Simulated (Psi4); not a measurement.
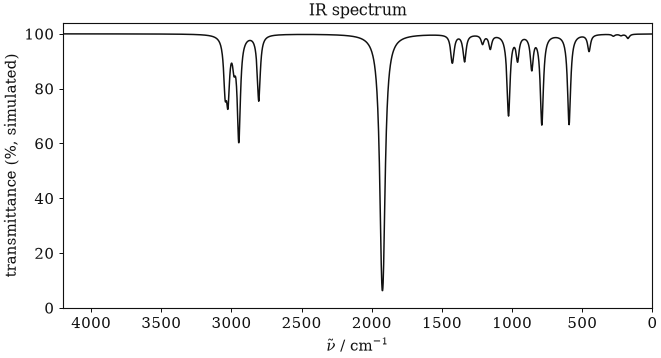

Unscaled harmonic wavenumbers and double-harmonic intensities, BP86/def2-SVP in Psi4, at a geometry relaxed at this level, isolated molecule. Modes within 2 cm⁻¹ of each other count as one line, with their intensities summed. Lorentzian lines of 24 cm⁻¹ full width. Close modes add up in the curve.

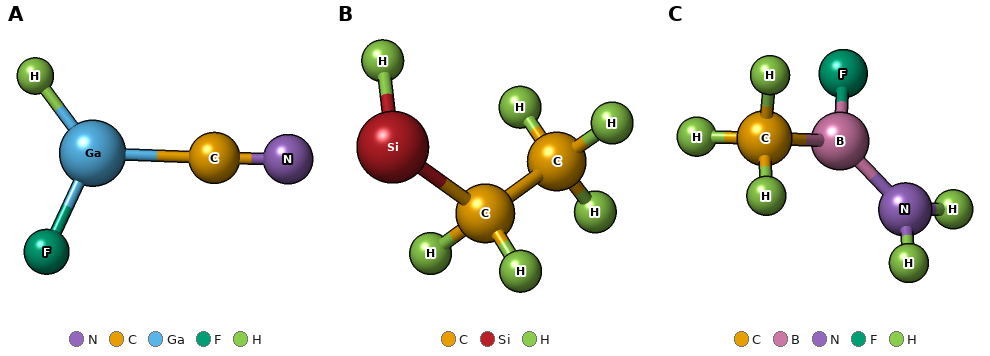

Which molecule gives this infrared spectrum? The candidates are drawn in the second picture.

Answer. Structure B, C₂H₆Si, SMILES CC[SiH]. It has its most intense lines at 1924.3, 2947.9 and 594.4 cm⁻¹.

Known limits of this run: closed-shell singlet; other spin states weren't compared here; double-zeta basis.

Timing: 3 timed runs behind this (inputs of 5 to 9 atoms) took 2.4 to 8.2 min of wall time each, on one thread of AMD EPYC 7R43 (Zen 3) or Intel Xeon Platinum 8259CL (Skylake/Cascade Lake). The hosts were shared with other jobs.
